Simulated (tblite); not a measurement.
Run report: C5H15NSi2, geometry relaxation (part 1 of 2)

- system: C5H15NSi2, SMILES CCCN1[SiH2]CC[SiH2]1
- method: GFN2-xTB geometry optimisation, gas phase (tblite 0.8.0)

It belongs to a series of runs on one base structure; here: H on N replaced by nPr.

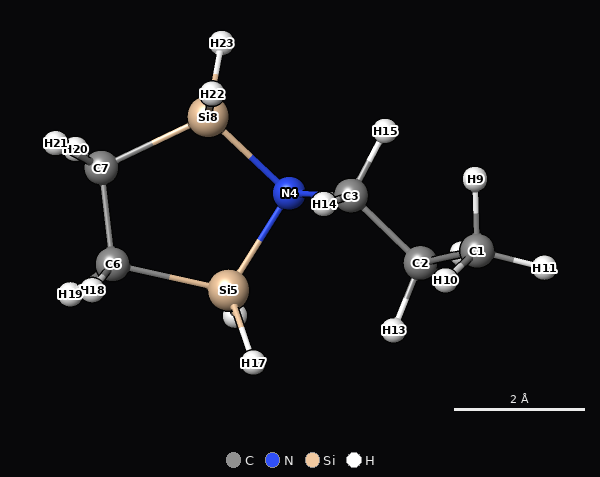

*The starting structure (ball-and-stick view, seen at a tilt; atoms are numbered from 1 in the order of the input).*

Bond lengths as drawn: C–C 1.50 to 1.54 Å, C–H 1.08 to 1.13 Å, C–N 1.43 Å, C–Si 1.86 Å, H–Si 1.45 to 1.49 Å and N–Si 1.77 to 1.78 Å.

### Key numbers

| quantity | value |
| --- | --- |
| outcome | converged |
| total energy | −674.3696 eV |
| hardware | 1 CPU thread, shared host |
| wall time | 2 s |
| peak memory | 0.18 GiB |

### Input
```
{"job": {"kind": "relax", "xc": "GFN2-xTB", "basis": "xTB"}, "charge": 0, "multiplicity": 1}
C      3.385000     0.364100    -0.141000
C      2.177500    -0.576700    -0.306400
C      1.024500     0.348500    -0.548000
N     -0.236300    -0.293500    -0.742400
Si    -0.811000    -1.289500     0.616500
C     -2.394900    -0.535900     1.236400
C     -2.921000     0.403300     0.186800
Si    -1.489800     0.944600    -0.877300
H      3.166500     1.225200    -0.834200
H      3.384700     0.819800     0.870700
H      4.315900    -0.077900    -0.468600
H      2.373900    -1.274100    -1.165200
H      2.069900    -1.139100     0.658300
H      1.057900     1.100300     0.263400
H      1.265600     0.921200    -1.489800
H     -1.162000    -2.639500     0.104400
H      0.120200    -1.394800     1.741300
H     -2.209900     0.015900     2.193000
H     -3.153500    -1.311700     1.442200
H     -3.712500    -0.101400    -0.381300
H     -3.352400     1.338600     0.618800
H     -0.994400     2.228400    -0.415400
H     -1.908500     0.951100    -2.279400
```

The first line tells a small driver script what to run in tblite; the rest is the geometry in Å.

Run as:
```bash
OMP_NUM_THREADS=1 python <driver script> task.json out
```

### Output
```
step      E/eV     max force
  0    -673.23865    2.165
  1    -673.49125    1.272
  2    -673.58969    0.844
  3    -673.67676    0.587
  4    -673.74041    0.474
  5    -673.78597    0.480
  6    -673.81840    0.464
  7    -673.84530    0.399
  8    -673.86951    0.378
  9    -673.89425    0.364
 10    -673.91854    0.347
 11    -673.94006    0.336
 12    -673.95873    0.302
 13    -673.97454    0.304
 14    -673.98758    0.273
 15    -673.99950    0.294
 16    -674.01167    0.235
 17    -674.02482    0.304
 18    -674.03900    0.279
 19    -674.05303    0.269
 20    -674.06525    0.244
 21    -674.07576    0.236
 22    -674.08592    0.216
 23    -674.09634    0.219
 24    -674.10603    0.185
 25    -674.11280    0.171
 26    -674.11671    0.146
 27    -674.11975    0.135
 28    -674.12352    0.141
 29    -674.12844    0.164
 30    -674.13387    0.192
 31    -674.13881    0.186
 32    -674.14347    0.169
 33    -674.14873    0.184
 34    -674.15418    0.165
 35    -674.15893    0.156
 36    -674.16300    0.163
 37    -674.16698    0.163
 38    -674.17087    0.158
 39    -674.17451    0.146
 40    -674.17784    0.137
 41    -674.18169    0.192
 42    -674.18658    0.208
 43    -674.19206    0.144
 44    -674.19549    0.133
 45    -674.19894    0.142
 46    -674.20212    0.158
 47    -674.20564    0.165
 48    -674.20909    0.136
 49    -674.21237    0.113
 50    -674.21541    0.101
 51    -674.21846    0.119
 52    -674.22141    0.161
 53    -674.22414    0.130
 54    -674.22677    0.095
 55    -674.22946    0.091
 56    -674.23139    0.090
 57    -674.23408    0.116
 58    -674.23745    0.130
 59    -674.24164    0.151
 60    -674.24587    0.164
 61    -674.24967    0.144
 62    -674.25330    0.111
 63    -674.25739    0.120
 64    -674.26152    0.120
 65    -674.26494    0.104
 66    -674.26768    0.124
 67    -674.27034    0.142
 68    -674.27364    0.140
 69    -674.27822    0.167
 70    -674.28449    0.161
 71    -674.29019    0.140
 72    -674.29394    0.152
 73    -674.29823    0.153
 74    -674.30163    0.115
 75    -674.30448    0.110
 76    -674.30675    0.097
 77    -674.30834    0.095
 78    -674.30946    0.086
 79    -674.31051    0.074
 80    -674.31149    0.059
 81    -674.31221    0.048
 82    -674.31280    0.043
 83    -674.31327    0.044
 84    -674.31369    0.039
 85    -674.31413    0.050
 86    -674.31461    0.048
 87    -674.31504    0.037
 88    -674.31541    0.043
 89    -674.31579    0.049
 90    -674.31625    0.051
 91    -674.31678    0.046
 92    -674.31726    0.033
 93    -674.31763    0.046
 94    -674.31799    0.052
 95    -674.31845    0.057
 96    -674.31906    0.047
 97    -674.31973    0.056
 98    -674.32030    0.043
 99    -674.32072    0.045
100    -674.32109    0.038
101    -674.32147    0.041
102    -674.32186    0.035
103    -674.32225    0.043
104    -674.32261    0.048
105    -674.32292    0.039
106    -674.32318    0.029
107    -674.32345    0.032
108    -674.32372    0.033
109    -674.32394    0.030
110    -674.32408    0.030
111    -674.32422    0.029
112    -674.32440    0.033
113    -674.32464    0.033
114    -674.32485    0.029
115    -674.32505    0.034
116    -674.32526    0.039
117    -674.32555    0.041
118    -674.32591    0.040
119    -674.32624    0.034
120    -674.32645    0.029
121    -674.32660    0.031
122    -674.32677    0.026
123    -674.32696    0.027
124    -674.32713    0.029
125    -674.32730    0.028
126    -674.32751    0.033
127    -674.32787    0.045
128    -674.32841    0.058
129    -674.32909    0.058
130    -674.32972    0.045
131    -674.33031    0.049
132    -674.33102    0.059
133    -674.33209    0.066
134    -674.33344    0.101
135    -674.33412    0.136
136    -674.33599    0.087
137    -674.33705    0.072
138    -674.33794    0.078
139    -674.33894    0.082
140    -674.34027    0.060
141    -674.34064    0.137
142    -674.34192    0.073
143    -674.34280    0.054
144    -674.34460    0.100
145    -674.34570    0.098
146    -674.34692    0.084
147    -674.34806    0.070
148    -674.34884    0.079
149    -674.34964    0.076
150    -674.35042    0.088
151    -674.35175    0.074
152    -674.35270    0.070
153    -674.35418    0.084
154    -674.35505    0.063
155    -674.35561    0.051
156    -674.35588    0.040
157    -674.35610    0.030
158    -674.35647    0.037
159    -674.35666    0.029
160    -674.35688    0.030
161    -674.35706    0.030
162    -674.35725    0.028
163    -674.35745    0.032
164    -674.35771    0.038
165    -674.35801    0.039
166    -674.35835    0.040
167    -674.35866    0.038
168    -674.35894    0.039
169    -674.35922    0.040
170    -674.35957    0.061
171    -674.36001    0.080
172    -674.36061    0.088
173    -674.36121    0.073
174    -674.36160    0.052
175    -674.36210    0.062
176    -674.36270    0.059
177    -674.36330    0.070
178    -674.36373    0.053
179    -674.36417    0.047
180    -674.36452    0.050
181    -674.36506    0.053
182    -674.36545    0.048
183    -674.36592    0.037
184    -674.36629    0.035
185    -674.36659    0.037
186    -674.36680    0.052
187    -674.36707    0.042
188    -674.36735    0.034
189    -674.36770    0.035
190    -674.36802    0.043
191    -674.36845    0.049
192    -674.36877    0.038
193    -674.36902    0.026
194    -674.36921    0.022
195    -674.36935    0.018
196    -674.36944    0.020
197    -674.36951    0.017
198    -674.36956    0.018
199    -674.36960    0.011
200    -674.36963    0.009
```

### Trajectory as extended XYZ (Å, eV, eV/Å), 10 of the 201 frames kept, from step=0 to step=200
```
23
Properties=species:S:1:pos:R:3:forces:R:3 step=0 energy=-673.23865
C     3.3850    0.3641   -0.1410   -0.7230   1.2260  -0.5920
C     2.1775   -0.5767   -0.3064    1.3960  -0.6470   0.4620
C     1.0245    0.3485   -0.5480    0.6700   0.5120  -0.9820
N    -0.2363   -0.2935   -0.7424   -1.4510   0.2820   1.5820
Si   -0.8110   -1.2895    0.6165    0.7510  -1.1570  -0.5860
C    -2.3949   -0.5359    1.2364   -0.6530   0.0320   1.4430
C    -2.9210    0.4033    0.1868   -0.8850   0.9490  -0.0050
Si   -1.4898    0.9446   -0.8773    0.1230  -0.1580  -1.3620
H     3.1665    1.2252   -0.8342    0.6500  -0.6360   0.5100
H     3.3847    0.8198    0.8707    0.4320  -0.6040  -0.6000
H     4.3159   -0.0779   -0.4686    0.1380  -0.0310   0.5040
H     2.3739   -1.2741   -1.1652   -0.4520   0.5060   0.8640
H     2.0699   -1.1391    0.6583   -0.0970   0.1560  -1.0860
H     1.0579    1.1003    0.2634   -0.3010  -0.1970  -0.0920
H     1.2656    0.9212   -1.4898   -0.3710  -0.3840   0.5610
H    -1.1620   -2.6395    0.1044    0.3030   0.2880  -0.0690
H     0.1202   -1.3948    1.7413    0.0540   0.0200  -0.0070
H    -2.2099    0.0159    2.1930   -0.2590  -0.4500  -0.6120
H    -3.1535   -1.3117    1.4422    0.3580   0.3410   0.2340
H    -3.7125   -0.1014   -0.3813    0.2040   0.3360   0.0410
H    -3.3524    1.3386    0.6188   -0.1230  -0.8240  -0.1420
H    -0.9944    2.2284   -0.4154    0.1030   0.3070   0.0480
H    -1.9085    0.9511   -2.2794    0.1340   0.1340  -0.1120
23
Properties=species:S:1:pos:R:3:forces:R:3 step=22 energy=-674.08592
C     3.4969    0.2988   -0.1859    0.1110   0.0600  -0.0020
C     2.2063   -0.4866   -0.3645    0.0170  -0.0680   0.0700
C     1.0506    0.4897   -0.5104   -0.0840   0.0370  -0.0410
N    -0.2916   -0.0079   -0.2796   -0.0910  -0.0060   0.0190
Si   -0.8132   -1.3409    0.7148   -0.0440   0.0640   0.0120
C    -2.4777   -0.5799    1.2752   -0.0160   0.0620  -0.0270
C    -3.0201    0.3582    0.1844    0.0550   0.0450  -0.0290
Si   -1.5725    1.0291   -0.8499    0.0420  -0.0800  -0.0550
H     3.5627    1.0917   -0.9240    0.0330   0.0240  -0.1410
H     3.5373    0.7628    0.7938   -0.0410   0.0170   0.1150
H     4.3624   -0.3422   -0.2928    0.1300  -0.1230  -0.0070
H     2.2839   -1.1209   -1.2481   -0.1040  -0.0160  -0.0320
H     2.0521   -1.1344    0.4922   -0.0710  -0.0830   0.1380
H     1.2144    1.3378    0.1679    0.0820  -0.0370   0.0740
H     1.1095    0.8953   -1.5253   -0.1610   0.0780  -0.0700
H    -0.9429   -2.6040   -0.0496    0.0110   0.2130   0.0360
H     0.0423   -1.6070    1.8848   -0.0160   0.0890  -0.0910
H    -2.2781    0.0126    2.1735   -0.0310  -0.0580  -0.0510
H    -3.2417   -1.3077    1.5576    0.1560  -0.0240  -0.0410
H    -3.7227   -0.1799   -0.4565    0.1080   0.0250   0.0400
H    -3.5834    1.1861    0.6235   -0.0240  -0.1470   0.0000
H    -1.2421    2.4462   -0.5960   -0.0550  -0.1260   0.0170
H    -1.7371    0.8301   -2.3020   -0.0080   0.0540   0.0660
23
Properties=species:S:1:pos:R:3:forces:R:3 step=44 energy=-674.19549
C     3.5292    0.1332   -0.2483    0.0050  -0.0360  -0.0230
C     2.1257   -0.4580   -0.3547    0.0350  -0.0070   0.0150
C     1.0694    0.6404   -0.4403    0.0900  -0.0330  -0.0230
N    -0.2853    0.1943   -0.2000    0.0490  -0.0380   0.0000
Si   -0.7289   -1.1777    0.7617   -0.0250  -0.0090   0.1110
C    -2.4641   -0.6056    1.2747   -0.0060   0.0170  -0.0450
C    -3.0348    0.2470    0.1335   -0.0200  -0.0180  -0.0260
Si   -1.6262    1.0995   -0.8256   -0.0250   0.0340   0.0650
H     3.7514    0.7591   -1.1113   -0.0130  -0.0160   0.0410
H     3.6179    0.7397    0.6535   -0.0330  -0.0180  -0.0950
H     4.2754   -0.6573   -0.1931   -0.0360   0.0050  -0.0420
H     2.0445   -1.1062   -1.2307    0.0340   0.0520   0.0220
H     1.9323   -1.0751    0.5193    0.0230   0.0020   0.0530
H     1.3241    1.4310    0.2816   -0.0310  -0.0480  -0.0070
H     1.1296    1.0847   -1.4387   -0.0870   0.1000  -0.0060
H    -0.7626   -2.4022   -0.0448    0.0160  -0.0890  -0.0470
H     0.1597   -1.3763    1.9064   -0.0220   0.0180   0.1250
H    -2.4031   -0.0101    2.1876    0.0320   0.0270  -0.0610
H    -3.1319   -1.4367    1.5057    0.0400   0.0180  -0.0330
H    -3.5799   -0.4051   -0.5498    0.0110   0.0090  -0.0420
H    -3.7674    0.9607    0.5107    0.0050   0.0160  -0.0060
H    -1.4466    2.5281   -0.5330   -0.0340   0.0000   0.0280
H    -1.7332    0.9194   -2.2814   -0.0080   0.0160  -0.0060
23
Properties=species:S:1:pos:R:3:forces:R:3 step=67 energy=-674.27034
C     3.5308    0.0257   -0.4381   -0.0790  -0.0120   0.0190
C     2.0891   -0.4604   -0.3648   -0.0680   0.0070   0.0110
C     1.0866    0.6873   -0.3273   -0.0130   0.0250   0.0050
N    -0.2723    0.2311   -0.1429   -0.0300   0.0130   0.0360
Si   -0.6877   -1.0771    0.9203   -0.0260  -0.0270   0.0680
C    -2.5117   -0.6239    1.2027    0.0210  -0.0170  -0.0210
C    -3.0365    0.1374   -0.0184    0.0510  -0.0280  -0.0430
Si   -1.6069    1.1564   -0.7548   -0.0550   0.0630   0.0080
H     3.7217    0.5226   -1.3857    0.0090   0.0650   0.0250
H     3.7302    0.7194    0.3770    0.0250   0.0130  -0.0710
H     4.2138   -0.8134   -0.3450    0.0420  -0.0340  -0.0290
H     1.8547   -1.0978   -1.2188    0.0400  -0.0210   0.0050
H     1.9515   -1.0537    0.5400    0.0410  -0.0160  -0.0110
H     1.3577    1.3734    0.4879    0.0180  -0.0260   0.0230
H     1.1422    1.2630   -1.2563    0.0070  -0.0280  -0.0270
H    -0.4384   -2.3535    0.2249   -0.0810   0.0340   0.1050
H     0.0207   -1.0438    2.2123    0.0200  -0.0090  -0.0800
H    -2.5739    0.0229    2.0795    0.0040   0.0040  -0.0050
H    -3.1328   -1.4911    1.4232   -0.0120  -0.0210  -0.0270
H    -3.4089   -0.5795   -0.7493    0.0700  -0.0190  -0.0910
H    -3.8947    0.7565    0.2444    0.0330   0.0360   0.0270
H    -1.5657    2.5204   -0.1989   -0.0210   0.0090  -0.0700
H    -1.5742    1.2052   -2.2289    0.0010  -0.0120   0.1410
```

Hardware: one thread of Arm Neoverse V1. The machine was shared with other jobs.
